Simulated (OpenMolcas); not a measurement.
**Energy and gradient calculation, with input and output: CH5AlO (part 1 of 4)**

System: CH5AlO, SMILES [CH3][AlH][OH].
Method: CASPT2/6-31G* (OpenMolcas 26.06).

The geometry comes from this level: PBE0-D4/def2-TZVP.

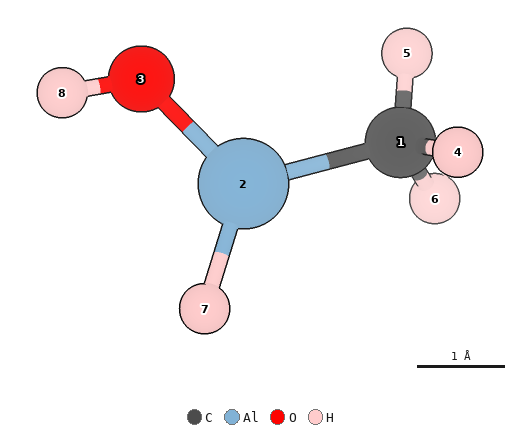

The input geometry (ball-and-stick view, seen at a tilt; atoms are numbered from 1 in the order of the input). Sticks mark near contacts.

Input:
```
* CH5AlO CASPT2
&GATEWAY
Coord
8
angstrom
C       -0.777900       0.982200      -0.070900
Al       0.579700      -0.394200      -0.239900
O        0.544600      -1.676400       0.876800
H       -0.325100       1.954500       0.149300
H       -1.491400       0.755400       0.724300
H       -1.335700       1.105000      -1.004800
H        1.716800      -0.394500      -1.350200
H        1.181200      -2.389100       0.859500
Basis = 6-31G*
Group = NoSym
RICD
&SEWARD
&RASSCF
FileOrb = $CurrDir/step2.RasOrb
Spin = 1
Nactel = 2 0 0
Inactive = 15
Ras2 = 2
CIRoot = 3 3 1
RlxRoot = 3
OrbListing = Nothing
OrbAppear = Compact
&CASPT2
XMultistate = all
IPEA = 0
Imaginary = 0.2
Grdt
RlxRoot = 3
&ALASKA
```

Launch command:
```bash
export MOLCAS_MEM=1860
pymolcas step8.inp > step8.log
```

Output:
```
--- Start Module: gateway ---

                                              &GATEWAY

                       available to each process: 1.9 GB of memory, 1 thread

++    Symmetry information:
      ---------------------

                    Character Table for C1

                             E
                    a        1  x, y, xy, Rz, z, xz, Ry, yz, Rx, I
--

++    Basis set information:
      ----------------------

      Basis set label: C.6-31G**....

      Electronic valence basis set:
      ------------------
      Associated Effective Charge   6.000000 au
      Associated Actual Charge      6.000000 au
      Nuclear Model: Point charge

      Shell  nPrim  nBasis  Cartesian Spherical Contaminant
         s      10       3        X
         p       4       2        X
         d       1       1        X

      Basis set label: AL.6-31G**....

      Electronic valence basis set:
      ------------------
      Associated Effective Charge  13.000000 au
      Associated Actual Charge     13.000000 au
      Nuclear Model: Point charge

      Shell  nPrim  nBasis  Cartesian Spherical Contaminant
         s      16       4        X
         p      10       3        X
         d       1       1        X

      Basis set label: O.6-31G**....

      Electronic valence basis set:
      ------------------
      Associated Effective Charge   8.000000 au
      Associated Actual Charge      8.000000 au
      Nuclear Model: Point charge

      Shell  nPrim  nBasis  Cartesian Spherical Contaminant
         s      10       3        X
         p       4       2        X
         d       1       1        X

      Basis set label: H.6-31G....

      Electronic valence basis set:
      ------------------
      Associated Effective Charge   1.000000 au
      Associated Actual Charge      1.000000 au
      Nuclear Model: Point charge

      Shell  nPrim  nBasis  Cartesian Spherical Contaminant
         s       4       2        X
--

++    Molecular structure info:
      -------------------------

                    ************************************************
                    **** Cartesian Coordinates / bohr, angstrom ****
                    ************************************************

     Center  Label                x              y              z                     x              y              z
        1      C1              -1.470018       1.856089      -0.133982             -0.777900       0.982200      -0.070900
        2      AL2              1.095474      -0.744930      -0.453345              0.579700      -0.394200      -0.239900
        3      O3               1.029145      -3.167937       1.656912              0.544600      -1.676400       0.876800
        4      H4              -0.614350       3.693470       0.282136             -0.325100       1.954500       0.149300
        5      H5              -2.818338       1.427499       1.368729             -1.491400       0.755400       0.724300
        6      H6              -2.524107       2.088147      -1.898797             -1.335700       1.105000      -1.004800
        7      H7               3.244282      -0.745497      -2.551508              1.716800      -0.394500      -1.350200
        8      H8               2.232144      -4.514745       1.624220              1.181200      -2.389100       0.859500

                    ***************************************
                    *    InterNuclear Distances / bohr    *
                    ***************************************

               1 C1            2 AL2           3 O3            4 H4            5 H5            6 H6
    1 C1       0.000000
    2 AL2      3.667294        0.000000
    3 O3       5.890157        3.213806        0.000000
    4 H4       2.069128        4.812881        7.188184        0.000000
    5 H5       2.063927        4.832942        6.000350        3.342584        0.000000
    6 H6       2.068702        4.818405        7.272901        3.313714        3.346603        0.000000
    7 H7       5.902314        3.003275        5.337213        6.528630        7.539597        6.459867
    8 H8       7.575276        4.451943        1.806147        8.790819        7.802750        8.867455

               7 H7            8 H8
    7 H7       0.000000
    8 H8       5.715624        0.000000

                    *******************************************
                    *    InterNuclear Distances / angstrom    *
                    *******************************************

               1 C1            2 AL2           3 O3            4 H4            5 H5            6 H6
    1 C1       0.000000
    2 AL2      1.940648        0.000000
    3 O3       3.116937        1.700673        0.000000
    4 H4       1.094935        2.546867        3.803823        0.000000
    5 H5       1.092183        2.557483        3.175249        1.768819        0.000000
    6 H6       1.094710        2.549790        3.848653        1.753542        1.770946        0.000000
    7 H7       3.123370        1.589265        2.824332        3.454802        3.989783        3.418414
    8 H8       4.008663        2.355867        0.955772        4.651901        4.129037        4.692455

               7 H7            8 H8
    7 H7       0.000000
    8 H8       3.024578        0.000000

                    **************************************
                    *    Valence Bond Angles / degree    *
                    **************************************
                          Atom centers                 Phi
                      4 H4       1 C1       5 H5       107.95
                      4 H4       1 C1       6 H6       106.42
                      5 H5       1 C1       6 H6       108.15
--

            Nuclear Potential Energy             98.97651957 au

--- Stop Module: gateway /rc=_RC_ALL_IS_WELL_ ---

--- Start Module: seward ---

                                              &SEWARD

                       available to each process: 1.9 GB of memory, 1 thread

               SEWARD will generate:
                  Multipole Moment integrals up to order  2
                  Kinetic Energy integrals
                  Nuclear Attraction integrals (point charge)
                  One-Electron Hamiltonian integrals
                  Velocity integrals
                  Orbital angular momentum around (  0.4648  -0.7753   0.1913 )
                  Velocity quadrupole around (  0.4648  -0.7753   0.1913 )
                  RI decomposed two-electron repulsion integrals stored Cholesky style
                   - acCD auxiliary basis
                   - CD Threshold:   1.00E-04

                   Integrals are discarded if absolute value <: 1.00E-14
                   Integral cutoff threshold is set to       <: 1.00E-16

            Nuclear Potential Energy             98.97651957 au

      Basis set specifications :
      Symmetry species         a
      Basis functions           59

--- Stop Module: seward /rc=_RC_ALL_IS_WELL_ ---

--- Start Module: rasscf ---

                                              &RASSCF

                       available to each process: 1.9 GB of memory, 1 thread

      Header of the ONEINT file:
      --------------------------

      OrdInt status: non-squared

      Cartesian coordinates in angstrom:
      -----------------------------------------------------
      No.  Label        X            Y            Z
      -----------------------------------------------------
       1   C1        -0.77790000   0.98220000  -0.07090000
       2   AL2        0.57970000  -0.39420000  -0.23990000
       3   O3         0.54460000  -1.67640000   0.87680000
       4   H4        -0.32510000   1.95450000   0.14930000
       5   H5        -1.49140000   0.75540000   0.72430000
       6   H6        -1.33570000   1.10500000  -1.00480000
       7   H7         1.71680000  -0.39450000  -1.35020000
       8   H8         1.18120000  -2.38910000   0.85950000
      -----------------------------------------------------
      Nuclear repulsion energy =   98.97651957

++    Wave function specifications:
      -----------------------------

      Number of closed shell electrons          30
      Number of electrons in active shells       2
      Max number of holes in RAS1 space          0
      Max nr of electrons in RAS3 space          0
      Number of inactive orbitals               15
      Number of active orbitals                  2
      Number of secondary orbitals              42
      Spin quantum number                      0.0
      State symmetry                             1
--

++    Orbital specifications:
      -----------------------

      Symmetry species                           1
                                                 a
      Frozen orbitals                            0
      Inactive orbitals                         15
      Active orbitals                            2
      RAS1 orbitals                              0
      RAS2 orbitals                              2
      RAS3 orbitals                              0
      Secondary orbitals                        42
      Deleted orbitals                           0
      Number of basis functions                 59
--

++    CI expansion specifications:
      ----------------------------

      Number of CSFs                             3
      Number of spin combinations                3
      Number of determinants                     4
      Number of root(s) required                 3
      Root chosen for geometry opt.              3
      CI roots used                              1     2     3
      weights                                0.333 0.333 0.333
      highest root included in the CI            3
      max. size of the explicit Hamiltonian      3
--

++    Optimization specifications:
      ----------------------------

      RASSCF algorithm: LK RI/DF
      Maximum number of macro iterations       200
      Maximum number of SX iterations          100
      Threshold for RASSCF energy            1.000E-08
      Threshold for max MO rotation          1.000E-01
      Threshold for max BLB element          1.000E-04
      Level shift parameter                  5.000E-01
      Make Quasi-Newton update
--

      The MO-coefficients are taken from the file:
      step2.RasOrb
      Title: RASSCF average (pseudo-natural) orbitals

      Total molecular charge    0.00

      ************************************************************************************************************************
      *                                            Wave function control section                                             *
      ************************************************************************************************************************

                                         RASSCF iterations: Energy and convergence statistics
                                         ----------------------------------------------------

          iter iter root      energy       change     param      element    value   shift minimum  type update hh:mm:ss
 Nr of preliminary CI iterations:   1
        1   1    4    0  -357.28832732    0.00E+00   9.34E-05   13  52 1  3.63E-04*  0.21   0.00    SX    NO    0:00:00
        2   1    4    0  -357.28832771   -3.88E-07*  7.80E-05   13  52 1  6.60E-05   0.21   0.00    SX    NO    0:00:00
        3   1    4    0  -357.28832776   -4.81E-08* -5.75E-05   17  21 1  3.93E-05   0.21   0.00    SX    NO    0:00:00
        4   1    3    0  -357.28832778   -1.49E-08*  4.43E-05   17  21 1  3.03E-05   0.21   0.00    SX    NO    0:00:00
        5   1    3    0  -357.28832778   -7.01E-09   1.35E-04   17  21 1  2.30E-05   0.21   2.50    QN   YES    0:00:00
      Convergence after  5 iterations
        6   1    3    0  -357.28832779   -8.73E-09   1.35E-04   14  41 1 -7.80E-06   0.21   2.50    QN   YES    0:00:00

      ************************************************************************************************************************
                                                      Wave function printout:
                       occupation of active orbitals, and spin coupling of open shells (u,d: Spin up or down)
      ************************************************************************************************************************

      Note: transformation to natural orbitals
      has been made, which may change the order of the CSFs.

      printout of CI-coefficients larger than  0.05 for root  1
      energy=    -357.579966
      conf/sym  11     Coeff  Weight
             1  20   0.13720 0.01883
             2  ud  -0.50550 0.25553
             3  02   0.85185 0.72564

      printout of CI-coefficients larger than  0.05 for root  2
      energy=    -357.329501
      conf/sym  11     Coeff  Weight
             1  20  -0.49971 0.24971
             2  ud   0.70720 0.50013
             3  02   0.50015 0.25015

      printout of CI-coefficients larger than  0.05 for root  3
      energy=    -356.955516
      conf/sym  11     Coeff  Weight
             1  20   0.85525 0.73146
             2  ud   0.49430 0.24434
             3  02   0.15558 0.02420

      Natural orbitals and occupation numbers for root  1
      sym 1:   0.000237   1.999763

      Natural orbitals and occupation numbers for root  2
      sym 1:   0.999377   1.000623

      Natural orbitals and occupation numbers for root  3
      sym 1:   1.999763   0.000237

      ************************************************************************************************************************
      *                                                    Final results                                                     *
      ************************************************************************************************************************

++    Final optimization conditions:
      ------------------------------

      Average CI energy                            -357.28832779
      RASSCF energy for state  3                   -356.95551635
      Super-CI energy                                -0.00000000
      RASSCF energy change                           -0.00000001
      Max change in MO coefficients               2.123E-04
      Max non-diagonal density matrix element     1.349E-04
      Maximum BLB matrix element                 -7.802E-06
      (orbital pair  14,  41 in symmetry   1)
      Norm of electronic gradient            1.667E-01
--

      Final state energy(ies):
      ------------------------

::    RASSCF root number  1 Total energy:   -357.57996615
::    RASSCF root number  2 Total energy:   -357.32950087
::    RASSCF root number  3 Total energy:   -356.95551635
      Von Neumann Entropy (Root   1) =  0.00172

      Mulliken population analysis for root number:  1
      -----------------------------------------------

++    Molecular charges:
      ------------------

      Mulliken charges per centre
      ---------------------------

                C1      AL2     O3      H4      H5      H6      H7      H8
      Total    7.0114 11.9906  8.9302  0.7624  0.7611  0.7641  1.2355  0.5448

      N-E     -1.0114  1.0094 -0.9302  0.2376  0.2389  0.2359 -0.2355  0.4552

      Total electronic charge=   32.000000

      Total            charge=   -0.000000
--

      Expectation values of various properties for root number:  1
      -----------------------------------------------------------

++    Molecular properties:
      ---------------------

      Charge (e):
                      =   -0.0000
      Dipole Moment (debye):
      Origin of the operator (angstrom)=    0.2460   -0.4103    0.1012
                   X=  5.3261E-01               Y= -8.0512E-02               Z= -4.3974E-01           Total=  6.9536E-01
      Quadrupole Moment (debye*angstrom):
      Origin of the operator (angstrom)=    0.2460   -0.4103    0.1012
                  XX= -2.4818E+01              XY= -1.2996E+00              XZ=  3.8049E+00              YY= -2.2784E+01
                  YZ=  1.9151E+00              ZZ= -2.7369E+01
      In traceless form (debye*angstrom)
                  XX=  2.5890E-01              XY= -1.9494E+00              XZ=  5.7073E+00              YY=  3.3093E+00
                  YZ=  2.8726E+00              ZZ= -3.5681E+00
--

      Von Neumann Entropy (Root   2) =  1.00000

      Mulliken population analysis for root number:  2
      -----------------------------------------------

++    Molecular charges:
      ------------------

      Mulliken charges per centre
      ---------------------------

                C1      AL2     O3      H4      H5      H6      H7      H8
      Total    6.6577 12.7225  8.8771  0.7592  0.7469  0.7606  0.9350  0.5411

      N-E     -0.6577  0.2775 -0.8771  0.2408  0.2531  0.2394  0.0650  0.4589

      Total electronic charge=   32.000000

      Total            charge=   -0.000000
--

      Expectation values of various properties for root number:  2
      -----------------------------------------------------------

++    Molecular properties:
      ---------------------
```

Timing: the OpenMolcas run behind this (8 atoms in its input) took 3.9 s (wall time) on one thread of Intel Xeon 6975P-C (Granite Rapids). The host was shared with other jobs.
